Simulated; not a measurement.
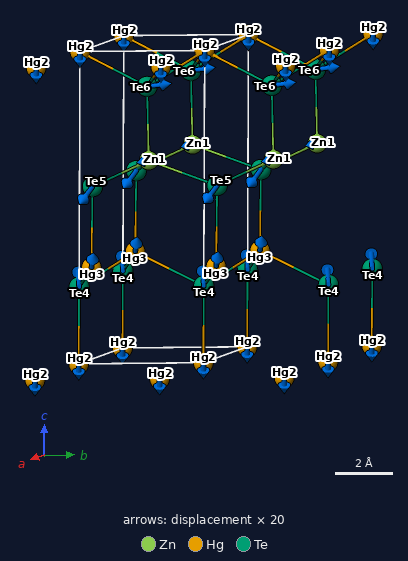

This is a relaxation of crystalline ZnHg₂Te₃ (built on the MnCd2Te3-156 type type). The starting structure is drawn; blue arrows show the displacements (the part carried along by the change of the cell is left out), 20 times their true length.

The picture is a ball-and-stick view of the cell of the calculation, repeated 2 × 2 × 1 with one cell outlined, seen slightly off an axis.

Case: shaken.

The calculation used DFT, PBEsol, plane waves, PAW.

Input
```yaml
crystal:
  lattice:
    - [4.5094339127, 0.0238411922, -0.0257707145]
    - [-2.2340698783, 3.8872694454, -0.0165239014]
    - [-0.0632502231, -0.0833468224, 11.1632058205]
  atoms:
    - { symbol: Zn, position: [0.3318543992, 0.6712059878, 0.6654736607] }
    - { symbol: Hg, position: [0.003391962, 0.0007154185, 0.9990736003] }
    - { symbol: Hg, position: [0.6588262097, 0.329624619, 0.340201208] }
    - { symbol: Te, position: [0.0242521833, 0.0089859456, 0.2470853349] }
    - { symbol: Te, position: [0.6536604167, 0.3339656397, 0.599551828] }
    - { symbol: Te, position: [0.3258993892, 0.6534909375, 0.9024168206] }
kpoints:
  mp_grid: { grid: [6, 6, 2] }
hamiltonian:
  xc: pbesol
scf:
  occupations: { method: fermi_dirac, width: 0.05 }
relax:
  f_tol: 0.01
  cell: {}
  max_steps: 120
output:
  write_density: true
  write_potential: true
  elf: true
  volumetric_format: npy
```

Command:
```bash
dft run input.yaml --threads 2 --pin off --max-ram 2211MiB --backend cpu --events-out ev --progress --plain --runs-dir out
```

### Atoms of which element are displaced furthest, and by how much?

Tellurium: up to 0.099 Å, against 0.043 Å for mercury.

### What did the optimiser do to the structure, and how much energy did it gain?

After 4 accepted moves (5 points after the start) the energy has fallen by 13.0 meV per atom. Largest force component: 0.62 eV/Å at the start, 0.0022 eV/Å at the end. Pressure: −0.45 GPa at the start and −0.01 GPa at the end. At 1 point the geometry stayed and the basis and grid were re-selected for the new cell (energy shift of 0.1 meV per atom at most each time). Te4 moves most relative to the cell: 0.099 Å roughly along [−3 −1 0]. By element the largest moves are Te 0.099 Å, Hg 0.043 Å, Zn 0.025 Å. The volume changes by −1.3 %, with a 4.510 → 4.499 Å (−0.2 %), b 4.484 → 4.499 Å (+0.4 %), c 11.164 → 11.045 Å (−1.1 %), α 90.4° → 90.0°, β 90.7° → 90.0°, γ 119.6° → 120.0°. Some distances before and after: Hg3–Te4 2.680 → 2.798 Å, Hg3–Te5 2.896 → 2.807 Å, Hg3–Te4 (another image) 2.867 → 2.798 Å, Hg2–Te6 2.851 → 2.793 Å. Bond angles that change, for instance: Te4–Hg3–Te4 102.9° → 107.0°, Hg3–Te4–Hg3 102.9° → 107.0°, Zn1–Te6–Hg2 115.2° → 111.6°. The space group (tolerance 0.01 Å) goes from P1 (No. 1) to P3m1 (No. 156). Cost: 110 s on 2 threads of Arm Neoverse V2, with other jobs on the host, peak memory 0.67 GiB.
